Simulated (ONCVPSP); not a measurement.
## Pseudopotential generation, with input and output: Fe

- system: iron (Fe, Z = 26), core [Ne] 3s2, reference valence 3p6 3d6 4s2, valence charge 14.
- method: ONCV potential, PBEsol, scalar-relativistic, made with ONCVPSP 4.0.1

## Results in brief

- outcome: generated, with a ghost state
- cutoffs needed: 43 Ha and 49 Ha (the cutoffs at which the residual kinetic energy of the hardest occupied pseudo-wave falls to 1 and 0.1 mHa per electron)
- ghost test: GHOST(-) flagged for s at -50.4 eV; no localised positive-energy state flagged
- configuration tests: 2 of 4 tests not solved
- rms error of d²Exc/dni dnj: 4.03 mHa without and 1.17 mHa with the model core
- largest excitation error among the tests solved: -6.1 meV (all-electron minus pseudo) for 3p6 3d6 4s1
- range over which the phases arctan(r R′/R) at the test radius agree within 0.05 rad (a looser test near the poles than one of phase shifts): s: from about -1.5 Ha upwards; p: over the whole range computed; d: over the whole range computed; f: up to about 4.2 Ha
- hardware: 1 CPU thread, shared host
- wall time: 6.9 s

## Remarks

The potential has a bound ghost state, so it can't be used as it stands. Warnings of the program, in the generation or the tests: wellstate: negative energy specified for n= 4 l= 1; psatom: WARNING lschvkbb convergence error n,l,iter= 1 0 22.

## Input file
```
# ATOM AND REFERENCE CONFIGURATION
# atsym  z   nc   nv     iexc    psfile
  Fe 26.00    4    3  -116133      upf
#
#   n    l    f
    1    0    2.00
    2    0    2.00
    2    1    6.00
    3    0    2.00
    3    1    6.00
    3    2    6.00
    4    0    2.00
#
# PSEUDOPOTENTIAL AND OPTIMIZATION
# lmax
    3
#
#   l,   rc,      ep,       ncon, nbas, qcut
    0    1.95    0.00    4    9    4.30
    1    1.15    0.00    4    8   10.60
    2    1.55    0.00    4    9   10.80
    3    2.05    0.42    4    9    4.70
#
# LOCAL POTENTIAL
# lloc, lpopt,  rc(5),   dvloc0
    4    5    0.90    6.00
#
# VANDERBILT-KLEINMAN-BYLANDER PROJECTORs
# l, nproj, debl
    0    2    3.30
    1    2    2.20
    2    2    0.90
    3    2    2.70
#
# MODEL CORE CHARGE
# icmod, fcfact, rcfact
    3    3.00    1.80
#
# LOG DERIVATIVE ANALYSIS
# epsh1, epsh2, depsh
   -4.00    5.00    0.02
#
# OUTPUT GRID
# rlmax, drl
    6.00    0.01
#
# TEST CONFIGURATIONS
# ncnf
    4
# nvcnf
#   n    l    f
    3
    3    1    6.00
    3    2    6.00
    4    0    1.00
#
    3
    3    1    6.00
    3    2    6.00
    4    0    0.00
#
    3
    3    1    6.00
    3    2    5.00
    4    0    0.00
#
    3
    3    1    6.00
    3    2    6.00
    4    0    1.50
#
```

Launched with:
```bash
oncvpsp.x < Fe.dat > Fe.out
```

## Log (extracts)
```
ONCVPSP  (Optimized Norm-Conservinng Vanderbilt PSeudopotential)
scalar-relativistic version 4.0.1

#   n    l    f        energy (Ha)
    1    0    2.00    -2.5693999E+02
    2    0    2.00    -3.0091854E+01
    2    1    6.00    -2.5650822E+01
    3    0    2.00    -3.4458496E+00
    3    1    6.00    -2.2021766E+00
    3    2    6.00    -2.7670153E-01
    4    0    2.00    -1.9517115E-01

Reference configufation results
  iterations    30
  all-electron total energy (Ha)   -1.27126255D+03

Begin loop to  construct optimized pseudo wave functions
and semi-local pseudopoentials for all angular momenta

   Wellstate for l =  0  n =  6
     eigenvalue =   3.1048
     asymptotic potential =   3.6048
     half-point radius =  3.4608

Calculating optimized projector #   1

 for l=   0

    Fraction of norm inside rc  0.177001
    Optimizing pswf for qcut=   4.29 a_B^-1,  ecut=   9.22 Ha
    Residual kinetic energy error=  4.21D-05 Ha

    Energy error per electron        Cutoff
         Ha          eV             Ha
         0.01000     0.27211        2.70
         0.00100     0.02721        4.44
         0.00010     0.00272        5.91
         0.00001     0.00027       52.71

Calculating optimized projector #   2

 for l=   0

    Fraction of norm inside rc  0.127544
    Optimizing pswf for qcut=   4.29 a_B^-1,  ecut=   9.22 Ha
    Residual kinetic energy error=  2.16D-03 Ha

    Energy error per electron        Cutoff
         Ha          eV             Ha
         0.01000     0.27211        8.14
         0.00100     0.02721       10.05
         0.00010     0.00272       39.27
         0.00001     0.00027       79.60

WARNING wellstate: negative energy specified for n= 4 l=  1
WARNING scattering state with energy  0.25000000
WARNING will be used for the first projector

   Wellstate for l =  1  n =  4
     eigenvalue =   0.2500
     asymptotic potential =   0.7500
     half-point radius =  3.2576

Calculating optimized projector #   1

 for l=   1

    Fraction of norm inside rc  0.818932
    Optimizing pswf for qcut=  10.61 a_B^-1,  ecut=  56.30 Ha
    Residual kinetic energy error=  1.93D-07 Ha

    Energy error per electron        Cutoff
         Ha          eV             Ha
         0.01000     0.27211       26.24
         0.00100     0.02721       33.86
         0.00010     0.00272       40.31
         0.00001     0.00027       45.63

Calculating optimized projector #   2

 for l=   1

    Fraction of norm inside rc  0.050692
    Optimizing pswf for qcut=  10.61 a_B^-1,  ecut=  56.30 Ha
    Residual kinetic energy error=  4.07D-07 Ha

    Energy error per electron        Cutoff
         Ha          eV             Ha
         0.01000     0.27211       20.16
         0.00100     0.02721       28.35
         0.00010     0.00272       35.18
         0.00001     0.00027       40.58

   Wellstate for l =  2  n =  4
     eigenvalue =   0.6233
     asymptotic potential =   1.1233
     half-point radius =  3.8271

Calculating optimized projector #   1

 for l=   2

    Fraction of norm inside rc  0.793151
    Optimizing pswf for qcut=  10.81 a_B^-1,  ecut=  58.38 Ha
    Residual kinetic energy error=  6.42D-07 Ha

    Energy error per electron        Cutoff
         Ha          eV             Ha
         0.01000     0.27211       36.48
         0.00100     0.02721       43.38
         0.00010     0.00272       48.89
         0.00001     0.00027       53.21

Calculating optimized projector #   2

 for l=   2

    Fraction of norm inside rc  0.105182
    Optimizing pswf for qcut=  10.81 a_B^-1,  ecut=  58.38 Ha
    Residual kinetic energy error=  6.27D-07 Ha

    Energy error per electron        Cutoff
         Ha          eV             Ha
         0.01000     0.27211       33.24
         0.00100     0.02721       41.79
         0.00010     0.00272       48.16
         0.00001     0.00027       53.20

   Wellstate for l =  3  n =  4
     eigenvalue =   0.4200
     asymptotic potential =   0.9200
     half-point radius =  7.1697

   Wellstate for l =  3  n =  6
     eigenvalue =   3.1200
     asymptotic potential =   3.6200
     half-point radius =  4.1783

Calculating optimized projector #   1

 for l=   3

    Fraction of norm inside rc  0.008481
    Optimizing pswf for qcut=   4.70 a_B^-1,  ecut=  11.04 Ha
    Residual kinetic energy error=  1.19D-05 Ha

    Energy error per electron        Cutoff
         Ha          eV             Ha
         0.01000     0.27211        1.37
         0.00100     0.02721        3.36
         0.00010     0.00272        7.42
         0.00001     0.00027       11.56

Calculating optimized projector #   2

 for l=   3

    Fraction of norm inside rc  0.205592
    Optimizing pswf for qcut=   4.70 a_B^-1,  ecut=  11.04 Ha
    Residual kinetic energy error=  2.13D-02 Ha

    Energy error per electron        Cutoff
         Ha          eV             Ha
         0.01000     0.27211       12.56
         0.00100     0.02721       26.89
         0.00010     0.00272       89.16
         0.00001     0.00027      102.15

Construct Vanderbilt / Kleinmman-Bylander projectors

B matrix Hermiticity error, ll=   0
   1   2   -1.4210E-04

  Orthonormal projector coefficients  6.6132E+00  3.5044E+00

B matrix Hermiticity error, ll=   1
   1   2    2.7341E-04

  Orthonormal projector coefficients  1.5394E+00 -1.0773E+00

B matrix Hermiticity error, ll=   2
   1   2    8.5048E-05

  Orthonormal projector coefficients -7.4341E+00 -1.9602E+00

B matrix Hermiticity error, ll=   3
   1   2   -1.3355E-05

  Orthonormal projector coefficients -7.9326E+00 -4.0030E+00

Model core correction analysis
  based on d2Exc/dn_idn_j

d2excae - all-electron derivatives

   -3.754580D-02   -2.792542D-02   -2.421053D-03
   -2.792568D-02   -2.561222D-02   -7.408759D-03
   -2.420907D-03   -7.406860D-03   -3.176022D-02

d2excps - pseudofunction derivatives with no core correction

   -4.543029D-02   -3.361987D-02   -1.992790D-03
   -3.362028D-02   -2.996267D-02   -7.452570D-03
   -1.992636D-03   -7.450650D-03   -3.186972D-02

rms 2nd derivative error    4.032224E-03

rmatch, rhocmatch    0.4453   31.2702

Teter function model core charge with specified parameters

d2excps - pseudofunction derivatives with core correction

   -3.732673D-02   -2.977503D-02   -1.981306D-03
   -2.977514D-02   -2.783799D-02   -7.448899D-03
   -1.981152D-03   -7.446980D-03   -3.186984D-02

rms 2nd derivative error    1.166456E-03

Pseudoatom total energy  -88.043063

Diagnostic tests using Vanderbilt-Kleinman-Bylander pseudopotentials
  1 or more projectors used as specified by nproj input data

   l    rcore       rmatch      e in        delta e   norm test  slope test

   0   1.9512167   2.0104599  -0.1951712   0.0000000   1.0000268   1.0000216
run_diag: lschvkbbe ERROR   2   2   0  60  3.10482884E+00  2.74434596E+00
   0   1.9512167   2.0104599   3.1048288  -0.3604829   0.5900693   0.3397767

   1   1.1526122   1.1876080  -2.2021766  -0.0000075   1.0001605   1.0001868
   1   1.1526122   1.1876080   0.2500000   0.0000265   1.0003424   1.0003424

   2   1.5544696   1.6016667  -0.2767015  -0.0000024   1.0000987   1.0001068
   2   1.5544696   1.6016667   0.6232985   0.0000022   1.0002015   1.0002015

   3   2.0591469   2.1216671   0.4200000   0.0000105   1.0000331   1.0000331
   3   2.0591469   2.1216671   3.1200000  -0.0000031   1.0005712   1.0005712

 Testing for bound ghosts
   n   l    E NL Schr. Eq   E Basis Diag.   E Cutoff

       0                       -1.850863     90.89  WARNING - GHOST(-)
   1   0       -0.195171       -0.178573     90.89

   2   1       -2.202184       -2.201986    228.14

   3   2       -0.276704       -0.274615    183.51

 Testing for highly-localized positive-energy ghosts
       l    <radius>/rc     E Basis Diag.   E Cutoff

Test configuration 0

   n   l     f        eae           eps        diff
   1   0  2.0000 -256.93999139
   2   0  2.0000  -30.09185367
   2   1  6.0000  -25.65082166
   3   0  2.0000   -3.44584960
   3   1  6.0000   -2.20217663   -2.20218416   -7.53D-06
   3   2  6.0000   -0.27670153   -0.27670393   -2.40D-06
   4   0  2.0000   -0.19517115   -0.19517112    3.80D-08

    Total energies and differences
      AE_ref= -1.27126255D+03  AE_tst= -1.27126255D+03  dif=  0.00D+00
      PS_ref= -8.80430634D+01  PS_tst= -8.80430634D+01  dif=  2.02D-12
      PSP excitation error= -2.02D-12

Test configuration 1

   n   l     f        eae           eps        diff
   1   0  2.0000 -257.25570167
   2   0  2.0000  -30.40051449
   2   1  6.0000  -25.96007877
   3   0  2.0000   -3.75938055
   3   1  6.0000   -2.51620227   -2.51354371    2.66D-03
   3   2  6.0000   -0.58740719   -0.58640446    1.00D-03
   4   0  1.0000   -0.45300999   -0.45347796   -4.68D-04

    Total energies and differences
      AE_ref= -1.27126255D+03  AE_tst= -1.27094116D+03  dif=  3.21D-01
      PS_ref= -8.80430634D+01  PS_tst= -8.77214469D+01  dif=  3.22D-01
      PSP excitation error= -2.26D-04

Test configuration 2

psatom: WARNING lschvkbb convergence error n,l,iter=   1   0  50
ea(ii),et,emin,emax -6.904781E-01 -7.056143E-01 -7.056143E-01 -7.056143E-01
run_config: WARNING for fully non-local PS atom, stg. 1
 WARNING no output for configuration 3

Test configuration 3

psatom: WARNING lschvkbb convergence error n,l,iter=   1   0  22
ea(ii),et,emin,emax -5.014644E-01 -5.222477E-01 -5.222477E-01 -5.222477E-01
run_config: WARNING for fully non-local PS atom, stg. 1
 WARNING no output for configuration 4

Test configuration 4

   n   l     f        eae           eps        diff
   1   0  2.0000 -257.09052646
   2   0  2.0000  -30.23933178
   2   1  6.0000  -25.79855845
   3   0  2.0000   -3.59562685
   3   1  6.0000   -2.35221085   -2.35109090    1.12D-03
   3   2  6.0000   -0.42543556   -0.42502518    4.10D-04
   4   0  1.5000   -0.32009245   -0.32026695   -1.75D-04

    Total energies and differences
      AE_ref= -1.27126255D+03  AE_tst= -1.27113414D+03  dif=  1.28D-01
      PS_ref= -8.80430634D+01  PS_tst= -8.79146015D+01  dif=  1.28D-01
      PSP excitation error= -5.16D-05
```

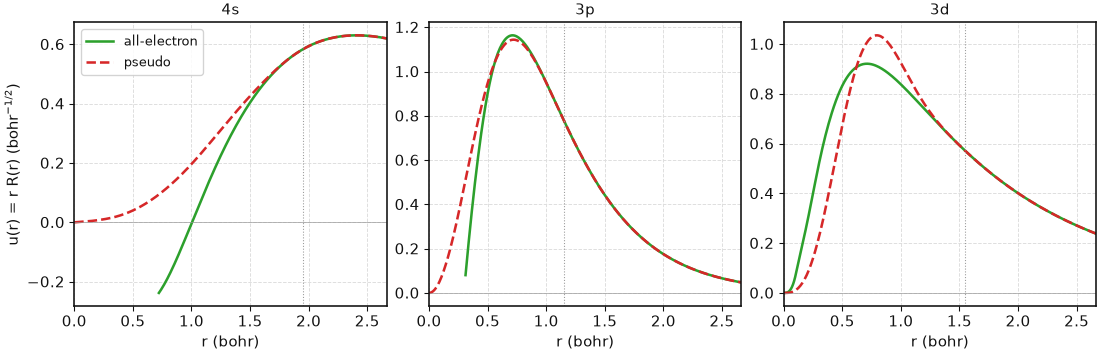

Fig. 1: Partial waves u(r) = r R(r), all-electron (solid) and pseudo (dashed). Dotted lines mark the matching radii. The innermost oscillations of some all-electron curves aren't drawn. Pseudo-waves: 4s has no node; 3p has no node; 3d has no node.

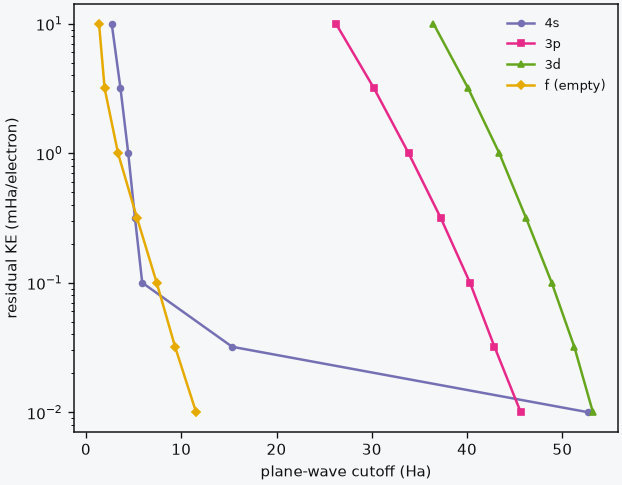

Fig. 2: Residual kinetic energy of the pseudo-waves (the first of each channel, and further valence shells) beyond the plane-wave cutoff, as the generator prints it.

- Cutoffs for the occupied states: 43 Ha for 1 mHa and 49 Ha for 0.1 mHa per electron. The first is set by 3d.
- Cutoffs for 1 mHa per electron: 3d: 43 Ha; 3p: 34 Ha; 4s: 4.4 Ha; f (empty): 3.4 Ha.
- Hardest wave at 1 mHa per electron: 3d, with rc = 1.55 bohr and qcut = 10.8 1/bohr. The optimisation minimises, but can't always remove, the kinetic energy above qcut²/2 = 58.3 Ha, and a larger rc would as a rule soften the wave at some cost in transferability. The potential isn't sound: its ghost test gives GHOST(-) flagged for s at -50.4 eV; no localised positive-energy state flagged.

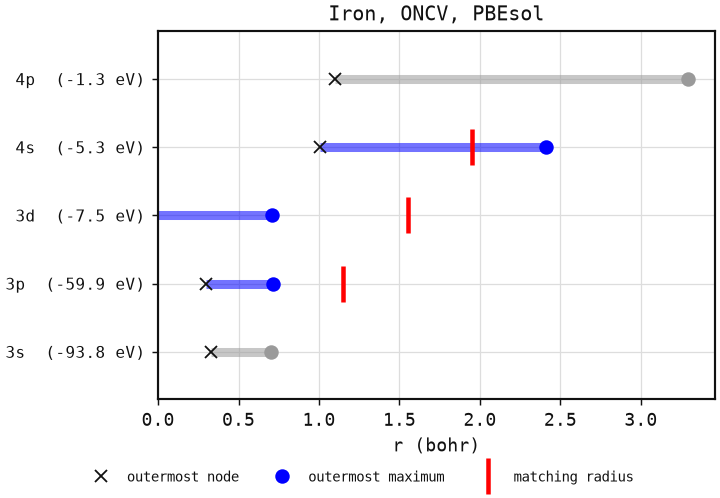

Fig. 3: Outer shells of the all-electron reference atom: each bar runs from the outermost node (or the nucleus) to the outermost maximum of u(r); the tick is the radius chosen for the pseudo-wave. Shells without a tick have no pseudo-wave of their own. Levels, nodes and maxima are from ld1.x, scalar-relativistic.

- Radii against the shells: 3p: 1.15 bohr, outside the maximum; 3d: 1.55 bohr, outside the maximum; 4s: 1.95 bohr, between node and maximum.

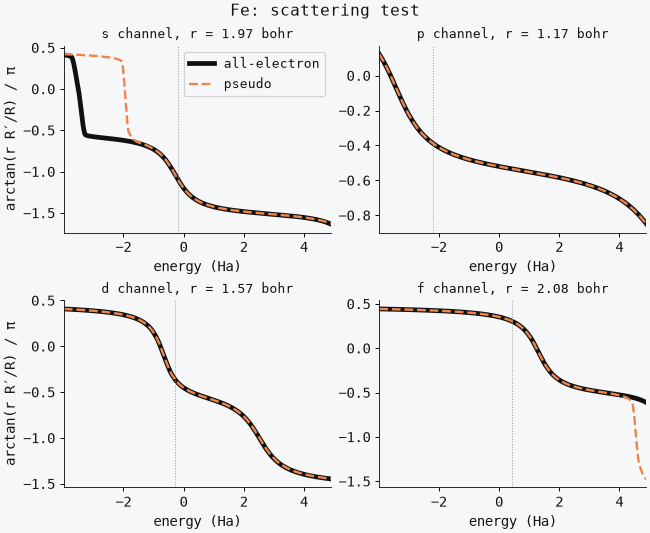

Fig. 4: Unwrapped phase arctan(r R′/R) in units of π against energy, all-electron (solid) and pseudo (dashed); the pseudo phase is matched to the all-electron one at the reference energy. Here R(r) is the radial function. A near-vertical step is a level narrower than the spacing of the points behind the curves. The dotted line marks the reference energy of the channel.

- Ghost states: Going away from the reference energies, the phases part by more than π/2 in: s at about -1.9 Ha (below its reference energy, pseudo phase higher, at the flagged ghost); f at about 4.6 Ha (above its reference energy, pseudo phase lower). Such a step is either a state that only one of the two atoms has or an ordinary level shifted in energy. The separate test gives: GHOST(-) flagged for s at -50.4 eV; no localised positive-energy state flagged.
- Range over which the phases agree within 0.05 rad: s: from about -1.5 Ha upwards; p: over the whole range drawn; d: over the whole range drawn; f: up to about 4.2 Ha.
